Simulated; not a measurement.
# The crystal structure of GaAs

GaAs, cubic, space group Fm3̄m (No. 225), a = 5.391 Å. This is the relaxed structure, by PBE.

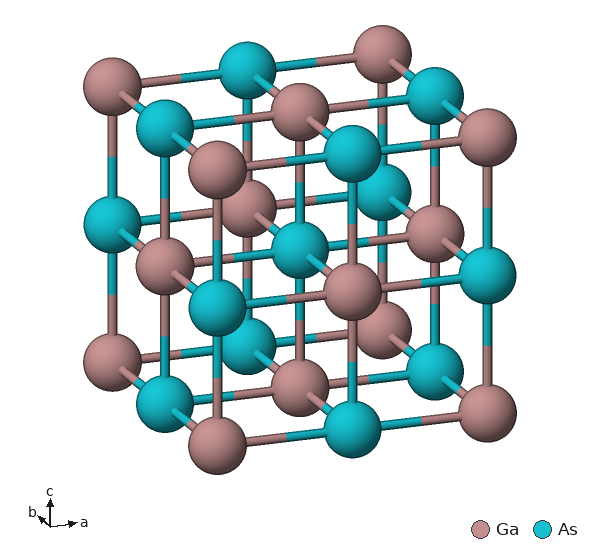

The picture shows more atoms than one cell owns: a corner is shared by eight cells, an edge by four and a face by two. That gives:

| element | place | drawn | share of each | atoms |
| --- | --- | --- | --- | --- |
| Ga | at a corner | 8 | 1/8 | 1 |
| Ga | on a face | 6 | 1/2 | 3 |
| As | on an edge | 12 | 1/4 | 3 |
| As | inside | 1 | 1 | 1 |

So the cell holds 4 Ga and 4 As, which is four formula units of GaAs.

Its volume is 156.69 Å³ and the atoms in it weigh 578.58 u, so the density is 578.58 × 1.6605 / 156.69 = 6.13 g/cm³.

The structure was constructed for the calculation and doesn't come from an experiment.

The run (cell relaxation, PBE, GaAs, 2 atoms, k-mesh 16×16×16, cutoff 420 eV) took 3 s on 4 threads of AMD EPYC 9R14 (Zen 4), shared host.
